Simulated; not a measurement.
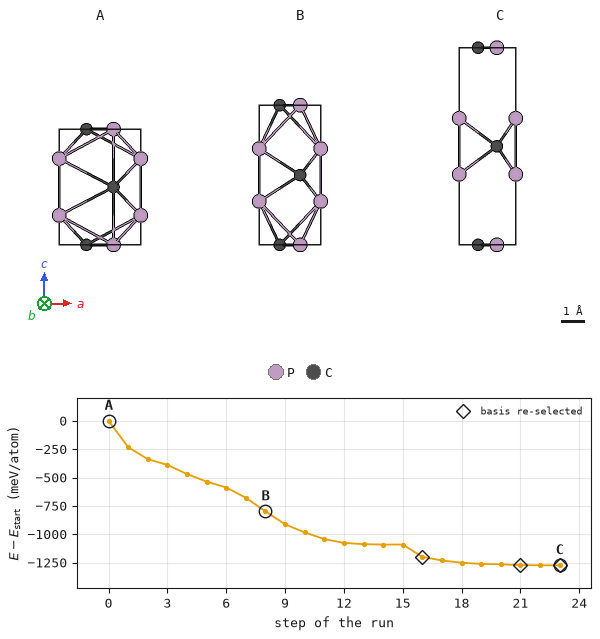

Frames of a relaxation of a crystal of P₃C₂ (a generated structure, set up in P-6m2) (coarse preliminary run), marked on the history of the run. Style: ball-and-stick. Shown: the cell of the calculation, along the b axis.

Level of theory: DFT PBE, scalar-relativistic, plane waves, PAW.

Input file:
```yaml
crystal:
  lattice:
    - [4.23420457, 0.0, 0.0]
    - [-2.11710228, 3.66692872, 0.0]
    - [0.0, 0.0, 5.19944977]
  atoms:
    - { symbol: P, position: [0.0, 0.0, 0.74540001] }
    - { symbol: P, position: [0.0, 0.0, 0.25459999] }
    - { symbol: P, position: [0.66666667, 0.33333333, 0.0] }
    - { symbol: C, position: [0.66666667, 0.33333333, 0.5] }
    - { symbol: C, position: [0.33333333, 0.66666667, 0.0] }
basis:
  ecutwfc: 420
kpoints:
  mp_grid: { grid: [6, 6, 4] }
hamiltonian:
  xc: pbe
scf:
  occupations: { method: gaussian, width: 0.1 }
  lower_state_search: "off"
output:
  forces: true
  stress: true
  eigenvalues: true
relax:
  adjacent_minimum: "off"
  f_tol: 0.04
  max_steps: 70
  cell: { stress_tol: 0.4 }
```

Run as
```bash
dft run input.yaml --threads 1 --pin off --max-ram 2560MiB --backend cpu --events-out ev --progress --plain --runs-dir out
```

Question: What happens along the run?

Answer: The largest moves relative to the cell, 0.91 Å, are those of P1 and P2. P2 goes along +c. C stays in place. Cell: a = b 4.234 → 2.936 Å (−30.7 %), c 5.199 → 8.861 Å (+70.4 %). Volume −18.1 %. Some distances before and after: P1–P2 2.648 → 6.341 Å, P3–C4 2.600 → 4.431 Å, P1–P1 4.234 → 2.936 Å, P1–P3 2.780 → 3.595 Å. The space group stays P-6m2 (No. 187). After 20 accepted moves (23 points after the start) the energy has fallen by 1274 meV per atom. The largest force component goes from 1 to 0.00046 eV/Å. Pressure: −17.83 GPa at the start and 0.02 GPa at the end. The SCF was repeated 3 times at an unchanged geometry on a basis and grid sized afresh for the cell, which shifted the energy by 109 meV per atom at most. Energy changes below include the shifts from bases selected anew. From step 0 to 8: P atoms move most (0.36 Å), volume −31.4 %, energy −798 meV per atom. From step 8 to 23: P atoms move most (0.41 Å), volume +19.4 %, energy −476 meV per atom.

```csv
step,"E − E(0), meV/atom","largest force component, eV/Å","pressure, GPa","volume, Å³/atom",note
0,0.00,1.0344,-17.83,16.146,
1,-231.86,1.1550,-12.46,14.017,
2,-338.06,1.7129,0.73,12.149,
3,-388.14,0.6724,0.71,11.849,
4,-469.53,0.3764,3.65,11.532,
5,-535.51,0.4904,4.63,11.364,
6,-587.53,0.2026,1.86,11.537,
7,-678.45,0.5853,1.13,11.390,
8,-798.12,1.0404,3.02,11.076,
9,-912.16,0.5983,8.51,10.792,
10,-983.82,0.0894,5.73,11.054,
11,-1042.40,0.3310,4.06,11.186,
12,-1076.14,0.4124,3.61,11.184,
13,-1087.19,0.4803,3.65,11.387,
14,-1090.39,0.0508,-0.65,11.600,
15,-1090.53,0.0056,0.02,11.564,
16,-1199.57,0.0617,5.18,11.564,"same geometry, new basis"
17,-1230.90,0.0312,3.67,11.870,
18,-1250.54,0.0114,2.20,12.211,
19,-1261.30,0.0059,0.84,12.557,
20,-1265.04,0.0062,0.24,12.866,
21,-1271.68,0.0125,0.81,12.866,"same geometry, new basis"
22,-1273.36,0.0002,0.01,13.227,
23,-1273.88,0.0005,0.02,13.227,"same geometry, new basis"
```

Timing: the PBE cell relaxation behind this (5 atoms in its input) needed 2.5 min of wall time on one thread of Intel Xeon at 2.5 GHz (Skylake/Cascade Lake), with a peak memory of 0.38 GiB. The host was shared, so the time is rough. The program was a development build.
